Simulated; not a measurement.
**One crystal, many levels of theory: SnC (honeycomb multilayer)**

Which level of theory is worth its cost for the gap of SnC (honeycomb multilayer)?

Program: an electronic-structure code. Level of theory: density functionals, hybrids and G0W0, plane waves, PAW. Results are calculated unless marked as measured.

### 1. The structure

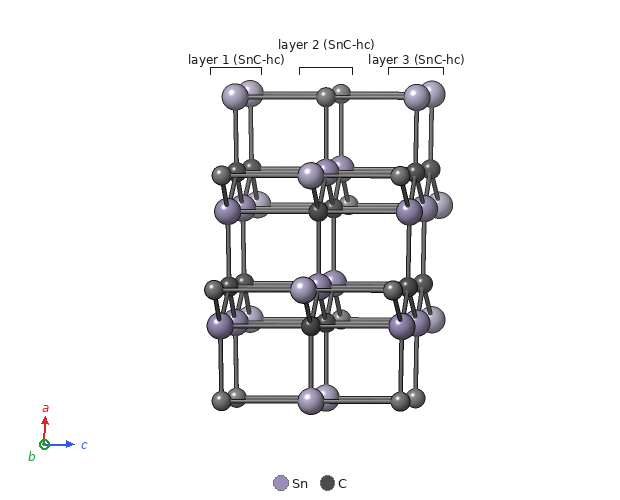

The starting structure, seen from the side, with the c axis across the page (tin purple, carbon dark grey). 2×2×1 cells are drawn. Some periodic images of atoms are drawn too.

The cell holds 6 atoms: 3 Sn and 3 C. Its edges and angles: a = 3.658 Å, b = 3.658 Å, c = 33.500 Å, α = 90.0°, β = 90.0°, γ = 120.0°. Regions: layer 1 (SnC-hc), 2 atoms (1 Sn and 1 C); layer 2 (SnC-hc), 2 atoms (1 Sn and 1 C); layer 3 (SnC-hc), 2 atoms (1 Sn and 1 C). Vacuum lies along c.

The structure was relaxed with PBEsol-D3(BJ). The runs that relaxed it are not among those shown. The Coulomb interaction is cut off across the vacuum.

### 2. PBEsol on the 6×6×1 mesh

Levels along a band path, at the cheap level, show where the edges lie and whether the meshes to come will hold them.

This step: DFT, PBEsol, plane waves, PAW; PAW set soft_1.

input.yaml

```yaml
crystal:
  lattice:
    - [3.6582831931, 0.0, 0.0]
    - [-1.8291415966, 3.1681661795, 0.0]
    - [0.0, 0.0, 33.5]
  atoms:
    - { symbol: Sn, position: [0.3333333333, 0.6666666667, 0.4233682527] }
    - { symbol: C, position: [0.6666666667, 0.3333333333, 0.4245839121] }
    - { symbol: Sn, position: [0.6666666667, 0.3333333333, 0.5] }
    - { symbol: C, position: [0.3333333333, 0.6666666667, 0.5] }
    - { symbol: Sn, position: [0.3333333333, 0.6666666667, 0.5766317473] }
    - { symbol: C, position: [0.6666666667, 0.3333333333, 0.5754160879] }
  periodic: [true, true, false]
kpoints:
  mp_grid: { grid: [6, 6, 1] }
  band_path:
    path:
      - [0, 0, 0]
      - [0.5, 0, 0]
      - [0.3333333333333, 0.3333333333333, 0]
      - [0, 0, 0]
    npoints: 10
hamiltonian:
  xc: pbesol
  pseudopotentials: { kind: paw, paw: { folder: soft_1 }, xc_functional: pbe }
scf:
  occupations: { method: fermi_dirac, width: 0.02 }
  n_extra_bands: 6
output:
  eigenvalues: true
  write_density: true
  write_potential: true
  elf: true
  volumetric_format: npy
```

Command:

```console
$ dft run input.yaml --threads 4 --pin off --max-ram 17510MiB --backend cpu --events-out ev --progress --plain --runs-dir out
```

Numbers of over 12 decimals in the logs are rounded to 6 here.

The program printed:

```text
scf.n_extra_bands = 6 over 27 filled bands (N_el = 54.0): the run solves 33 bands
Engine: dft, aarch64-unknown-linux-gnu
Pseudopotentials: kind: paw
Pseudopotential: Sn, paw, valence charge 14, recommended cutoff 420 eV (normal), soft_1/Sn.paw
Pseudopotential: C, paw, valence charge 4, recommended cutoff 420 eV (normal), soft_1/C.paw
Functional definition: PBEsol
  exchange = pbesol_x
  correlation = pbesol_c
Crystal: 6 atoms, lattice volume = 388.267 Å³
Basis set: ecut = 420 eV, 7479 PW (Γ)
Bands: 33, of which v1, the nominal top of the filled ones, is band 27 counted from 1 (26 counted from 0)
Symmetry: 12 space group operations
Space group: P-6m2 (ITA 187), of the structure as read, at distance tolerance 7.3e-5 Å
k-points: 7 of 36 (time reversal used)
Non-local potential: Sn, projectors of the file, l = 0: 2, l = 1: 2, l = 2: 2, l = 3: 1
Non-local potential: C, projectors of the file, l = 0: 2, l = 1: 2, l = 2: 1
PAW form: soft (Blöchl's): semilocal exchange-correlation on the pseudo side does not see the compensation charge
PAW frozen core: Sn, regenerated for the run's functional, and the local potential with it (the file was generated under x = pbe(κ = 0.804, μ = 0.219515), c = pbe(β = 0.066725))
PAW frozen core: C, regenerated for the run's functional, and the local potential with it (the file was generated under x = pbe(κ = 0.804, μ = 0.219515), c = pbe(β = 0.066725))
PAW one-centre angular grid: Sn, 590 points (default); XC on 64 Gauss nodes
PAW one-centre angular grid: C, 110 points (default); XC on 64 Gauss nodes
Initial density: superposition of atomic densities (neutral atoms: chi_scale 0, normalization atom)
Initial wavefunctions: pseudopotential atomic-orbital guess
Functional: x = pbesol(κ = 0.804, μ = 0.123457), c = pbesol(β = 0.046)
SCF iter   1: F=—  HF=-18588.551078 eV  |F-HF|=—  |Δ(HF+E_count)|=         —  Δρ=5.79e-2  dr2=2.26e1  ethr=3.10e-3  ⟨swp⟩=13.9  Hψ=1618  notcnv=0
preconditioner: auto → Resta (q_TF=auto, 1.964 Å⁻¹)  ε∞=1.6  [insulator: Δε(μ)=1.793 eV  Ē_g=17.389 eV  σ=0.020 eV  W_gap=1.00  n_scr=20 (ndim 8)  ℏωp=13.8 eV  f_vac=0.709  D(μ)=0.00/eV (n_scr^D=0)  ε∞_Penn≈1.6  vacuum switching on, ρ_ref=2.2e-2 e/Å³]
SCF iter   2: F=—  HF=-18583.187509 eV  |F-HF|=—  |Δ(HF+E_count)|=    5.36e0  Δρ=2.52e-2  dr2=3.88e0  ethr=3.10e-3  ⟨swp⟩=5.4  Hψ=726  notcnv=0  defer=10
preconditioner: auto → LDOS  [insulator: Δε(μ)=0.105 eV  Ē_g=17.806 eV  σ=0.020 eV  W_gap=0.81  n_scr=20 (ndim 8)  ℏωp=13.8 eV  f_vac=0.718  D(μ)=0.81/eV (n_scr^D=6)  ε∞_Penn≈1.6  β→1.0]
SCF iter   3: F=—  HF=-18582.471341 eV  |F-HF|=—  |Δ(HF+E_count)|=   7.16e-1  Δρ=5.81e-3  dr2=3.36e-1  ethr=3.10e-3  ⟨swp⟩=4.4  Hψ=612  notcnv=0  defer=10
SCF iter   4: F=—  HF=-18582.427729 eV  |F-HF|=—  |Δ(HF+E_count)|=   4.36e-2  Δρ=2.40e-3  dr2=8.48e-2  ethr=6.22e-4  ⟨swp⟩=4.9  Hψ=550  notcnv=0  defer=10
SCF iter   5: F=—  HF=-18582.410857 eV  |F-HF|=—  |Δ(HF+E_count)|=   1.69e-2  Δρ=1.02e-3  dr2=1.93e-2  ethr=1.57e-4  ⟨swp⟩=3.6  Hψ=486  notcnv=0  defer=10
SCF iter   6: F=—  HF=-18582.408481 eV  |F-HF|=—  |Δ(HF+E_count)|=   2.38e-3  Δρ=1.81e-4  dr2=4.19e-4  ethr=3.57e-5  ⟨swp⟩=4.1  Hψ=515  notcnv=0  defer=10
SCF iter   7: F=—  HF=-18582.408334 eV  |F-HF|=—  |Δ(HF+E_count)|=   1.48e-4  Δρ=6.63e-5  dr2=5.47e-5  ethr=7.75e-7  ⟨swp⟩=3.3  Hψ=537  notcnv=0  defer=10
SCF iter   8: F=—  HF=-18582.408317 eV  |F-HF|=—  |Δ(HF+E_count)|=   1.67e-5  Δρ=2.01e-5  dr2=1.41e-6  ethr=1.01e-7  ⟨swp⟩=3.4  Hψ=472  notcnv=0  defer=10
SCF iter   9: F=—  HF=-18582.408317 eV  |F-HF|=—  |Δ(HF+E_count)|=   3.74e-7  Δρ=8.53e-6  dr2=3.62e-7  ethr=2.62e-9  ⟨swp⟩=3.3  Hψ=606  notcnv=0  defer=10
SCF iter  10: F=-18582.408316 eV  HF=-18582.408317 eV  |F-HF|=2.68e-8  |Δ(HF+E_count)|=   1.17e-7  Δρ=2.11e-6  dr2=2.83e-8  ethr=1.85e-10  ⟨swp⟩=19.4  Hψ=1210  notcnv=0
SCF 1 converged in 10 iterations: F = -18582.408316 eV  dr2 = 2.83e-8
[...]
NSCF: frozen V_eff on 31 k-points
WARN: The output density's exchange-correlation potential varies sharply where the density is thin. Do not read a vacuum level from v_tot or v_xc, or from such a field of the output density. On a cell that repeats whose density bears no net charge and no dipole along the vacuum's axis use v_es (v_loc + v_h of the components); under efield.dipole_correction with no amplitude use v_es + v_field, which holds any externa [...]
SCF converged after 10 iterations
Free energy (F): -18582.408316 eV
Harris-Foulkes:  -18582.408317 eV  (|F-HF|=2.68e-8)
Internal energy: -18582.408316 eV  (E = F + TS)
E sigma→0 (E₀):  -18582.408316 eV
Entropy (-TS):   -0.000001 eV (-0.000 meV/atom)
Fermi energy:    -4.022380 eV
--- Per-component energies (eV) ---
  E_band       = -999.048647
  E_kinetic    = 761.913937
  E_local      = -137771.311122  (includes V_loc(G=0)·N_el)
  E_nonlocal   = 513.015522
  E_hartree    = 68455.169925
  E_xc         = -511.820520
  E_vxc        = -411.943756  (∫ρ·V_xc dr)
  E_paw        = -13180.906924  (= ΣΔE_a)
  E_vpaw       = -1001.084698  (= ΣTr[D̂ρ^β])
  E_aug_tail   = 0.000918  (compensation charges beyond the density's cutoff)
  E_ewald      = 63150.612128
  E_core_change = 0.917820  (= ΣΔE_core)
  E_smearing   = -0.000001  (= −TS)
  E_closure    = -0.000000  (closes the sum)
  Σ components = -18582.408316   (vs F -18582.408316, Δ=0.00e0)
--- Band table (eV; the first three rows and the last of 7) ---
  k-point 0: bands = [... 23 lower, -5.3699, -5.3699, -4.7946, -4.7946, -3.8050, -3.2477, -2.0746, -1.0193 (-1.0198°), ... 2 higher]
  k-point 1: bands = [... 23 lower, -6.2171, -5.9379, -5.2522, -4.3828, -2.5060, -2.0373, -1.8444, -0.6315 (-0.6317°), ... 2 higher]
  k-point 2: bands = [... 23 lower, -6.8192, -6.0427, -5.5694, -4.5977, -2.7200, -2.3211, -1.5431, -0.4779, ... 2 higher]
  k-point 6: bands = [... 23 lower, -8.1569, -6.1796, -6.0927, -4.2702, -1.9715, -0.8169, 0.7201, 0.7971, ... 2 higher]
  ° read free of the cell's end (the report's vacuum.weakly_bound_levels)
```

Elapsed: 9.4 s, on 4 threads of Arm Neoverse V1, shared host; peak memory 0.75 GiB.

In the SCF lines HF is the Harris–Foulkes energy and dr2 the Hartree energy of the density residual, in eV; the loop may stop once dr2 is under the threshold and the program's other checks hold. Hψ counts applications of the Hamiltonian.

Numbers from this step:

| Quantity | Value |
| --- | --- |
| filled bands | 27 |
| gap | 0.4262 eV |
| valence top at | k = (0.133, 0.133, 0.000) |
| conduction bottom at | Γ |
| least direct gap | 0.9895 eV |
| cell height | 33.5 Å |
| thickness between outer atoms | 5.134 Å |
| ionisation potential (top face) | 4.231 eV |
| electron affinity (top face) | 3.805 eV |

The gap is indirect, with the least direct gap 0.56 eV higher.

### 3. PBEsol+SOC on the 6×6×1 mesh

Spin-orbit coupling can split or shift the edges; a non-collinear run measures by how much.

This step: DFT, PBEsol with spin-orbit coupling, plane waves, PAW; PAW set soft_1.

input.yaml: that of step 2 with these lines changed.

```diff
@@ -17,18 +17,17 @@
     path:
-      - [0, 0, 0]
-      - [0.5, 0, 0]
-      - [0.3333333333333, 0.3333333333333, 0]
-      - [0, 0, 0]
-    npoints: 10
+      - [0.0, 0.0, 0.0]
+      - [0.5, 0.0, 0.0]
+      - [0.3333333333, 0.3333333333, 0.0]
+      - [0.1333333333, 0.1333333333, 0.0]
+    npoints: 1
 hamiltonian:
   xc: pbesol
-  pseudopotentials: { kind: paw, paw: { folder: soft_1 }, xc_functional: pbe }
+  pseudopotentials: { kind: paw_fr, paw: { folder: soft_1 }, xc_functional: pbe }
 scf:
   occupations: { method: fermi_dirac, width: 0.02 }
-  n_extra_bands: 6
+  n_extra_bands: 12
+magnetization:
+  noncollinear: true
+  spin_orbit: true
 output:
   eigenvalues: true
-  write_density: true
-  write_potential: true
-  elf: true
-  volumetric_format: npy
```

The program printed:

```text
[...]
non-collinear run that drives no moment, with spin-orbit: no starting moment large enough to seed its density (crystal.atoms[].spin), no starting occupations that ask for one, no magnetisation constraint and no magnetic field, so the semilocal B_xc is pinned to zero
Crystal: 6 atoms, lattice volume = 388.267 Å³
Basis set: ecut = 420 eV, 7479 PW (Γ)
Bands: 66, of which v1, the nominal top of the filled ones, is band 54 counted from 1 (53 counted from 0)
Symmetry: 12 space group operations + 12 with time reversal
[...]
k-points: 7 of 36 (time reversal used)
Projection manifold: j_resolved (fully-relativistic pseudo-atomic orbitals)
[...]
SCF iter   1: F=—  HF=-18594.789924 eV  |F-HF|=—  |Δ(HF+E_count)|=         —  Δρ=5.80e-2  dr2=2.27e1  dr2_m=0.00e0 (ungated)  ethr=3.10e-3  |M|=0.00e0 ∫|m|=0.00e0 μB  |m|>n=0.0e0 m-floor=0.0e0 τ_xc=0.0e0  β_m=0.30  ⟨swp⟩=14.4  Hψ=3474  notcnv=0
[...]
site 3: m = (+0.0000, +0.0000, +0.0000) μB, |m| = 0.0000 μB  (R = 0.87 Å)
  site 4: m = (+0.0000, +0.0000, +0.0000) μB, |m| = 0.0000 μB  (R = 0.87 Å)
  site 5: m = (+0.0000, +0.0000, +0.0000) μB, |m| = 0.0000 μB  (R = 0.87 Å)
Free energy (F): -18588.683774 eV
[...]
Internal energy: -18588.683773 eV  (E = F + TS)
E sigma→0 (E₀):  -18588.683773 eV
Entropy (-TS):   -0.000000 eV (-0.000 meV/atom)
Fermi energy:    -4.021107 eV
[...]
--- Band table (eV; the first three rows and the last of 7) ---
  k-point 0: bands = [... 50 lower, -4.8461, -4.8461, -4.7640, -4.7640, -3.8010, -3.8010, -3.2469, -3.2469, ... 8 higher]
  k-point 1: bands = [... 50 lower, -5.2627, -5.2627, -4.3852, -4.3852, -2.5108, -2.5108, -2.0442, -2.0442, ... 8 higher]
  k-point 2: bands = [... 50 lower, -5.5690, -5.5690, -4.5992, -4.5992, -2.7289, -2.7289, -2.3161, -2.3161, ... 8 higher]
  k-point 6: bands = [... 50 lower, -6.1025, -6.0876, -4.2769, -4.2675, -1.9916, -1.9800, -0.8277, -0.8197, ... 8 higher]
  ° read free of the cell's end (the report's vacuum.weakly_bound_levels)
[key lines of the parts left out:]
SCF converged after 11 iterations
Magnetization: |M| = 0.0000 μB,  M = (+0.0000, +0.0000, +0.0000) μB
```

Wall time 32 s (4 threads); peak memory 2 GiB.

This step gave:

```yaml
gap: 0.4216 eV
valence_top_at: k = (0.133, 0.133, 0.000)
conduction_bottom_at: Γ
least_direct_gap: 0.9631 eV
cell_height: 33.5 Å
thickness_between_outer_atoms: 5.134 Å
ionisation_potential_top_face: 4.222 eV
electron_affinity_top_face: 3.801 eV
```

The gap is that of PBEsol.

### 4. HSE06 on the 6×6×1 mesh

The screened hybrid is the usual rung above semilocal functionals: a quarter of exact exchange, cut off beyond a few ångström.

This step: DFT, HSE06, plane waves, PAW; PAW set soft_1.

input.yaml: that of step 3 with these lines changed.

```diff
@@ -23,11 +23,12 @@
 hamiltonian:
-  xc: pbesol
-  pseudopotentials: { kind: paw_fr, paw: { folder: soft_1 }, xc_functional: pbe }
+  xc: hse06
+  pseudopotentials: { kind: paw, paw: { folder: soft_1 } }
 scf:
-  occupations: { method: fermi_dirac, width: 0.02 }
-  n_extra_bands: 12
-magnetization:
-  noncollinear: true
-  spin_orbit: true
+  occupations: { method: fixed }
+  n_extra_bands: 6
 output:
   eigenvalues: true
+  write_density: true
+  write_potential: true
+  elf: true
+  volumetric_format: npy
```

The program printed:

```text
[...]
davidson cushion auto → on  (no smearing: the cushion is to keep the highest requested band from converging to the state above it; pin scf.eigensolver.cushion to override)
Crystal: 6 atoms, lattice volume = 388.267 Å³
Basis set: ecut = 420 eV, 7479 PW (Γ)
Bands: 33, of which v1, the nominal top of the filled ones, is band 27 counted from 1 (26 counted from 0)
Symmetry: 12 space group operations
[...]
k-points: 7 of 36 (time reversal used)
[...]
k-point 0: bands = [... 23 lower, -5.7091, -5.6724, -5.0645, -5.0645, -3.1667, -2.6775, -1.4802, -0.7522, ... 2 higher]
  k-point 1: bands = [... 23 lower, -6.5955, -6.3172, -5.5577, -4.6300, -1.8281, -1.4818, -1.3065, -0.1749, ... 2 higher]
  k-point 2: bands = [... 23 lower, -7.2725, -6.4170, -5.9152, -4.8867, -2.0990, -1.7514, -0.9395, 0.0688, ... 2 higher]
  k-point 6: bands = [... 23 lower, -8.7062, -6.6116, -6.4704, -4.5440, -1.4269, -0.1753, 1.3205, 1.7930, ... 2 higher]
  the weakly bound empty levels are not read free of the cell's end (exact_exchange)
[key lines of the parts left out:]
Free energy (F): -18830.708075 eV
Fermi energy:    -4.543964 eV
```

Wall time 2.1 min (4 threads); peak memory 5.4 GiB.

This step gave:

```
gap                             : 1.324 eV
valence top at                  : k = (0.133, 0.133, 0.000)
conduction bottom at            : Γ
least direct gap                : 1.898 eV
ionisation potential (top face) : 4.491 eV
electron affinity (top face)    : 3.167 eV
```

The gap stands +0.90 eV against PBEsol.

[end of part 1 of 2]

[Paths, hosts, dates, memory and timing lines, banners, echoed tables and standing remarks are left out of the program output.]

[Logs are printed without paths, hosts, clocks, repeated set-up lines and the standing remarks that a program may print on its own settings, such as how far it seeks lower states.]

[Runs of the session that timed out or met a known fault of the program may be left out.]

[Cells called generated may have been cut or substituted from an entry of the Crystallography Open Database or the Materials Project.]

[Hosts, paths, dates, database ids (printed as entryN), source tags and the programs' standing remarks are cut or masked in the printed files.]
